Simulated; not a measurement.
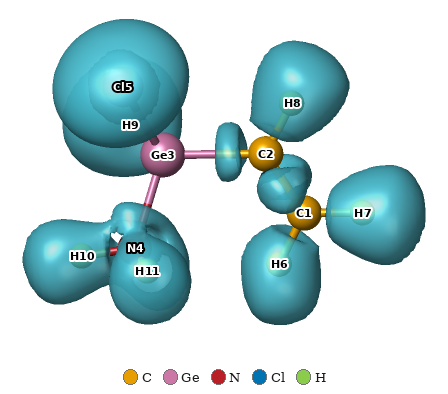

C2H6ClGeN (SMILES C=[CH][GeH]([NH2])[Cl]). Isosurface of the ELF at 0.75 (cyan), seen across its widest extent. Core shells and regions of very low density are left out.

Level of theory: RKS BLYP-D4/def2-SVP.

Input file:

```
crystal:
  periodic: [false, false, false]
  atoms:
    - { symbol: C, position_ang: [-1.7228, 0.1364, -0.1963] }
    - { symbol: C, position_ang: [-0.9127, -0.5573, 0.4911] }
    - { symbol: Ge, position_ang: [0.8988, -0.0188, 0.6454] }
    - { symbol: "N", position_ang: [1.7873, 0.0777, -1.0349] }
    - { symbol: Cl, position_ang: [1.0392, 1.9174, 1.587] }
    - { symbol: H, position_ang: [-1.4524, 1.1123, -0.6983] }
    - { symbol: H, position_ang: [-2.78, -0.1286, -0.2911] }
    - { symbol: H, position_ang: [-1.2032, -1.4496, 0.9694] }
    - { symbol: H, position_ang: [1.6946, -1.0411, 1.5669] }
    - { symbol: H, position_ang: [2.59137, -0.59005, -0.89851] }
    - { symbol: H, position_ang: [2.23699, 1.04932, -0.97086] }
basis:
  gaussian: { orbitals: def2-SVP }
hamiltonian:
  xc: blyp
  dispersion: d4
relax:
  f_tol: 0.015
  max_steps: 40
output:
  orbitals: {}
```

Run with:

```sh
dft run input.yaml --threads 2 --pin off --max-ram 3072MiB --backend cpu --events-out ev --progress --plain --runs-dir out
```

The fields are those of the relaxed geometry.

What do the ELF domains correspond to?

Answer. The ELF exceeds this value in one region between bonded C–C atoms (shared pairs), four regions around hydrogen nuclei, one lobe of the valence shell of C pointing towards Ge (polar bonds), one region wrapped around Cl (its valence shell) and one joined region spread over several atoms (H, N), in which their bonds and any lone pairs are merged.

Values along some short contacts:
C–C (1.35 Å): the ELF peaks at about 0.95 between the atoms (a covalent bond). Ge–N (1.85 Å): the ELF peaks at about 0.85 in the valence shell of N, 0.6 Å from its nucleus, and is about 0.50 at the midpoint.

Run time: the BLYP-D4/def2-SVP relaxation behind this (11 atoms in its input) took 95 s of wall time on 2 threads of Arm Neoverse V1, with a peak memory of 0.17 GiB. The host was shared with other jobs. The program was a development build.
